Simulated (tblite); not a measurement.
# Polarizability calculation of AlH3O3

- system: AlH3O3 (Al(OH)3)
- method: GFN2-xTB, R-SCC (tblite 0.8.0)

The geometry comes from this level: GFN2-xTB.

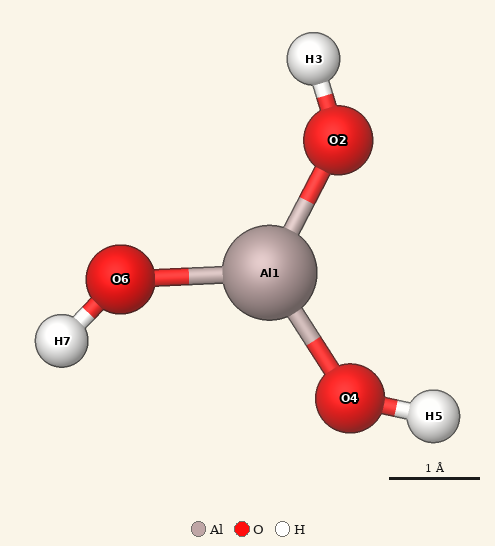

**Figure 1.** The structure (ball-and-stick view, seen on its broad side; atoms are numbered from 1 in the order of the input). Sticks mark near contacts. Bond lengths as drawn: Al–O 1.66 Å and H–O 0.95 Å.

## Input (run.py)
```python
"""GFN2-xTB finite-field polarizability"""
import json
import numpy as np
from tblite.interface import Calculator
from tblite.library import ffi
from tblite.interface import symbols_to_numbers

symbols = list(map(str, np.loadtxt("molecule.xyz", skiprows=2, usecols=0, dtype=str, ndmin=1)))
numbers = np.array(symbols_to_numbers(symbols))
positions = np.loadtxt("molecule.xyz", skiprows=2, usecols=(1, 2, 3), ndmin=2) / 0.529177210903

def dipole(field):
    calculator = Calculator("GFN2-xTB", numbers, positions, charge=0, uhf=0)
    calculator.set("verbosity", 0)
    calculator.set("accuracy", 0.01)
    calculator.add("electric-field", ffi.new("double[3]", list(field)))
    return calculator.singlepoint()

F = 0.001  # field step, atomic units
sp = dipole([0.0, 0.0, 0.0])
alpha = np.array([(dipole(F * v).get('dipole') - dipole(-F * v).get('dipole')) / (2 * F) for v in np.eye(3)])
print(f"E = {sp.get('energy'):.8f} Eh")
print("polarizability tensor (bohr^3)")
for row in alpha:
    print("".join(f"{v:12.4f}" for v in row))
w = np.linalg.eigvalsh((alpha + alpha.T) / 2)
print("principal values", np.round(w, 3), " isotropic %.3f" % w.mean())
out = {k: np.asarray(sp.get(k)).tolist() for k in ("energy", "gradient", "charges", "dipole", "orbital-energies", "orbital-occupations")}
out.update(symbols=symbols, positions=(positions * 0.529177210903).tolist(), alpha=alpha.tolist())
json.dump(out, open("results.json", "w"))
```

## File molecule.xyz
```
7
start geometry
Al    -0.003720     0.000970    -0.000200
O      1.582930     0.213350     0.436900
H      2.360660    -0.326700     0.445990
O     -1.075450     1.261270     0.137110
H     -1.015760     2.159190     0.432010
O     -0.516480    -1.468690    -0.573040
H     -1.332170    -1.839390    -0.878770
```

Launched with:
```bash
python run.py
```

## Log
```
E = -14.97240775 Eh
polarizability tensor (bohr^3)
     23.5211     -0.9626      3.2777
     -0.9626     23.0232      4.3779
      3.2777      4.3780     10.2888
principal values [ 8.169 24.259 24.405]  isotropic 18.944
```

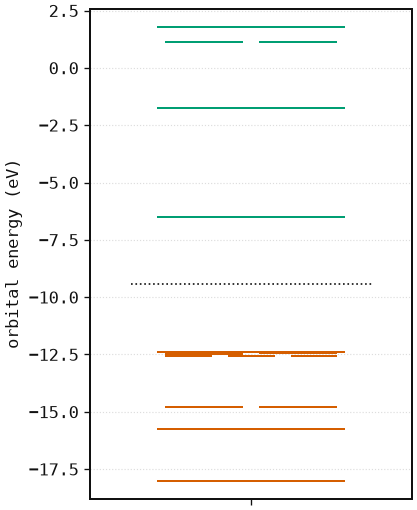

**Figure 2.** Orbital energies near the frontier; the dotted line parts filled from empty levels, and levels within 0.02 eV of each other stand side by side. Highest filled −12.38 eV, lowest empty −6.49 eV, 5.89 eV apart.

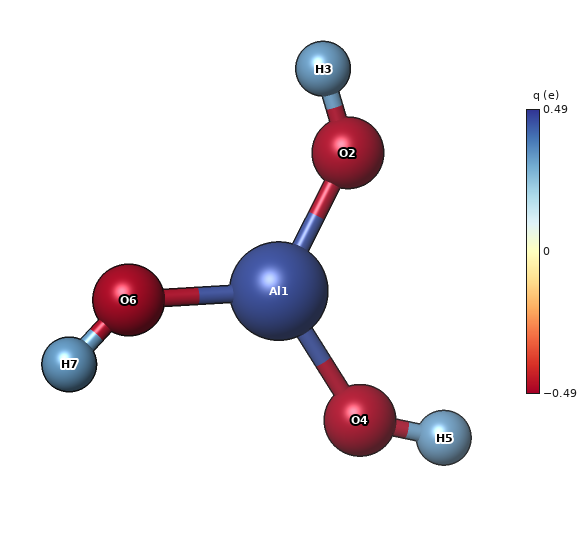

**Figure 3.** Mulliken charges, as the colour of each atom (ball-and-stick view, seen at a tilt; atoms are numbered from 1 in the order of the input). By element: Al +0.45, O −0.47 and H +0.32 e.

## Key numbers

- outcome: converged
- total energy: −14.972408 hartree
- basis functions: 24
- largest force: 0.014 eV/Å
- HOMO: −12.38 eV
- LUMO: −6.49 eV
- dipole moment: 0.05 D
- hardware: 1 thread of Intel Xeon @ 2.70GHz, 189 GiB of memory available, shared host
- peak memory: 0.068 GiB

The tblite run behind this (7 atoms in its input) took 0.22 s on one thread of Intel Xeon at 2.7 GHz. The machine was shared with other jobs.
